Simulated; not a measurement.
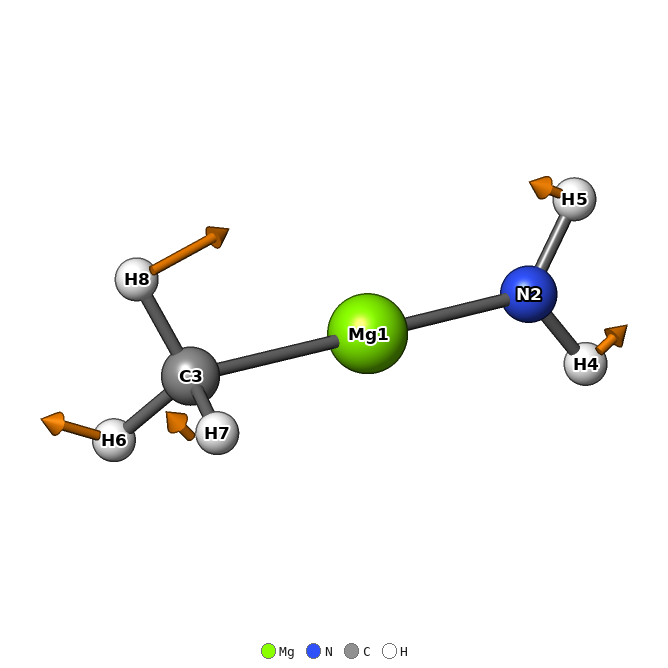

The arrows show one normal mode. Harmonic vibrations computed with RKS PBE0-D4/def2-TZVP at a stationary point of the same level.

### What kind of motion is it?

Mostly H–C–Mg bending.

### Estimate its harmonic wavenumber.

582 cm⁻¹; it is mode 8 of 18 counted from the lowest.

Time and hardware: the PBE0-D4/def2-TZVP vibrational analysis behind this (8 atoms in its input) took 57 s (wall time) on 2 threads of Intel Xeon Platinum 8375C. The host was shared, and the program was a development build.
